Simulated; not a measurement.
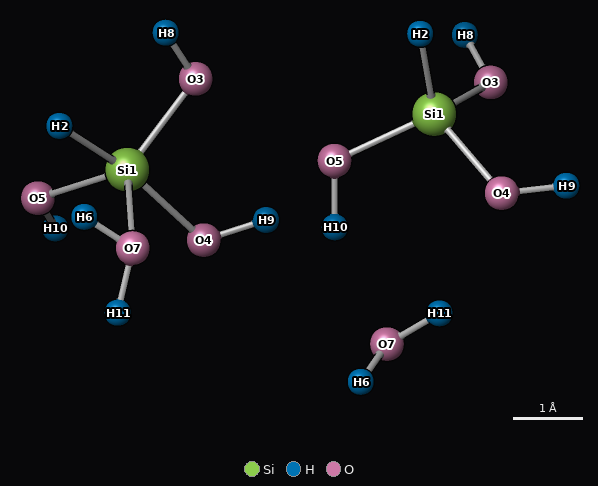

Two geometries of SiH6O4 (started from a transition state, displaced along its imaginary mode), drawn at one scale. One is the start of a relaxation, the other its converged end. Style: ball-and-stick. Shown from a free direction.

The calculation used RKS PBE0-D4/def2-TZVP. Set-up: force threshold 0.005 eV/Å; at most 200 steps.

Which geometry has the lower energy?

The right one is the relaxed one. H6 moves most after the best rigid fit: 2.58 Å. Largest moves by element: H 2.58 Å, O 2.06 Å, Si 0.86 Å. Some distances before and after: Si1–H6 2.005 → 4.073 Å, Si1–O7 1.929 → 3.407 Å, H6–O7 0.865 → 0.960 Å, Si1–H2 1.560 → 1.477 Å. Bonds break, among them: Si1–O7 (1.93 → 3.41 Å). Among the angles between lasting bonds that change: H2–Si1–O4 164.4° → 112.4°, H2–Si1–O5 88.7° → 107.3°, H2–Si1–O3 92.4° → 109.8°. After 57 accepted moves (69 points after the start) the energy has fallen by 1.815 eV. The largest force component goes from 7.5 to 0.0045 eV/Å. The line search rejected the trial steps at points 14, 17, 25, 31, 33, 34, 37, 42 and more of the run. The forces were under the threshold at step 35, but the run went on from there.

The PBE0-D4/def2-TZVP run behind this (11 atoms in its input) needed 80 s of wall time on 8 threads of Intel Xeon Platinum 8488C. Launch command: `dft run in.yaml --threads 8 --pin off --events-out ev --progress --plain --max-ram 19148MiB`. The host was shared, and the program was a development build.
